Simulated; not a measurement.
**BClH₄Si (SMILES B[SiH2]Cl): density, localisation and related maps**

Input

```
crystal:
  periodic: [false, false, false]
  atoms:
    - {symbol: B, position_ang: [0.225885, -2.077979, 2.513234]}
    - {symbol: Cl, position_ang: [-2.637577, -0.696340, 1.268738]}
    - {symbol: Si, position_ang: [-0.566037, -0.572605, 1.448713]}
    - {symbol: H, position_ang: [-0.431757, -2.957372, 2.993586]}
    - {symbol: H, position_ang: [1.416606, -2.094908, 2.674293]}
    - {symbol: H, position_ang: [-0.003787, -0.562387, 0.064828]}
    - {symbol: H, position_ang: [-0.257053, 0.739168, 2.093004]}
basis:
  gaussian: {orbitals: def2-TZVPD}
hamiltonian: {xc: pbe0}
output: {forces: true, orbitals: {seedname: orbitals}}
```

Launched as:

```sh
dft run input.yaml --threads 1 --pin off --max-ram 2610MiB --events-out events.jsonl --progress --plain --runs-dir runs
```

Geometry: PBE0-D3(BJ)/pcseg-1.

The calculation used isolated molecule in a Gaussian basis; Kohn-Sham density functional theory, functional PBE0.

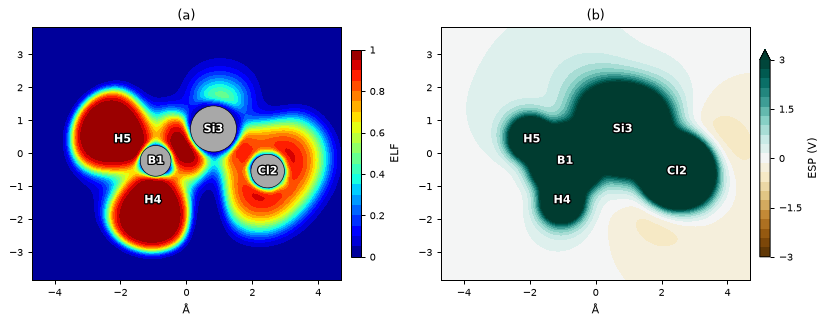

Figure 1. (a) electron localisation function; (b) molecular electrostatic potential on the plane of atoms Si3, B1 and H5. Grey discs cover the atomic cores in the ELF map.

**What do the fields say about this system?**

- Atoms in the plane: B, Cl, Si and H.
- Si–B (2.01 Å): the ELF peaks at about 1 between the atoms: a shared electron pair.
- Si–Cl (2.08 Å): the ELF peaks at about 0.85 between the atoms; a shared but strongly polarised pair.
- B–H (1.20 Å): the ELF climbs to about 1 towards the hydrogen, as it does in any bond to H; a covalent bond by its length.
- The ELF also peaks beside Cl2, away from the bonds: lone-pair regions.
- In this plane, outside the dense part of the molecule, the potential is most negative (−0.5 V) near Cl2.

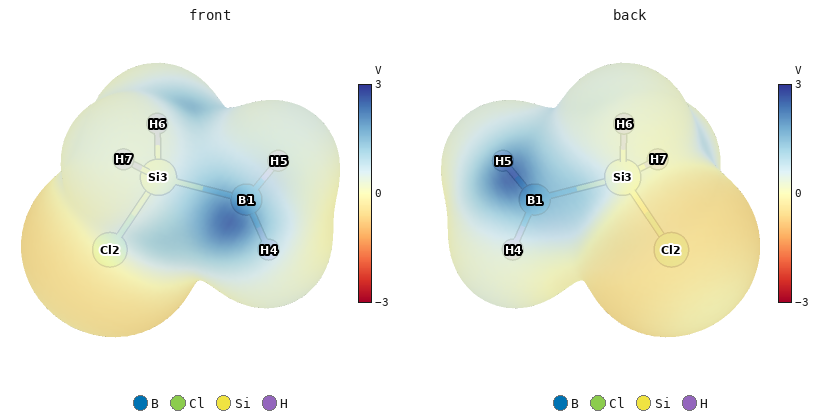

Figure 2. The molecular electrostatic potential painted on the density surface at 0.002 e/bohr³, seen from the front and from behind; the colour scale runs from red (negative) to blue (positive).

**Describe the electrostatic potential map.**

The most negative region (about −0.5 V, or −12 kcal/mol for a unit charge) lies over Cl2, the most positive (about +2.4 V, or +55 kcal/mol for a unit charge) over B1.

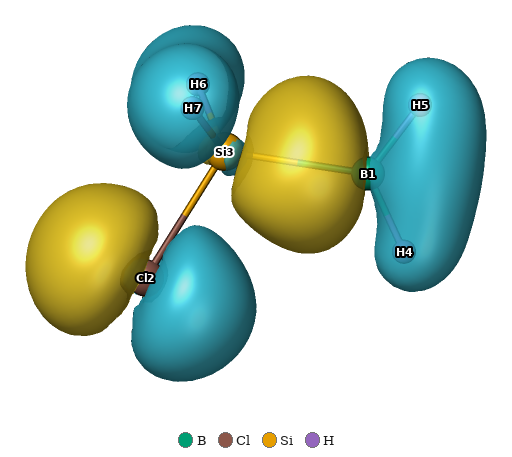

Figure 3. The HOMO at ±0.08 Å⁻³ᐟ² (yellow and cyan are the two phases), seen across its widest extent.

**What is the character of this orbital?**

It lies mainly on Cl2 (about 35 %), B1 (about 25 %) and Si3 (about 20 %). Its energy is −8.35 eV.

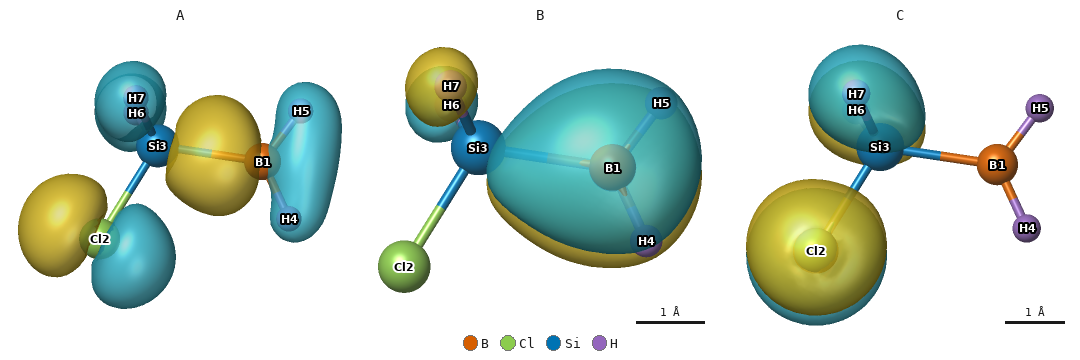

Figure 4. Three frontier orbitals at ±0.1 Å⁻³ᐟ² (yellow and cyan are the two phases), in no order.

**Order the three orbitals by energy and name them.**

C is the HOMO−1 (−8.89 eV). It lies mainly on Cl2 (about 65 %), Si3 (about 15 %), H7 (about 10 %) and H6 (about 10 %); largely a lone pair of Cl2. A is the HOMO (−8.35 eV). Its weight (Hirshfeld) is mainly on Cl2 (about 35 %), B1 (about 25 %) and Si3 (about 20 %). B is the LUMO (−2.80 eV). By Hirshfeld shares it lies mainly on B1 (about 65 %), Si3 (about 20 %), H4 (about 5 %) and H5 (about 5 %).

**What is the HOMO–LUMO gap?**

5.55 eV between the orbital energies.

Run time: the run behind this (7 atoms in its input) took 5.7 s of wall time on one thread of Arm Neoverse V1. The host was shared, so the time is rough. The program was a development build.
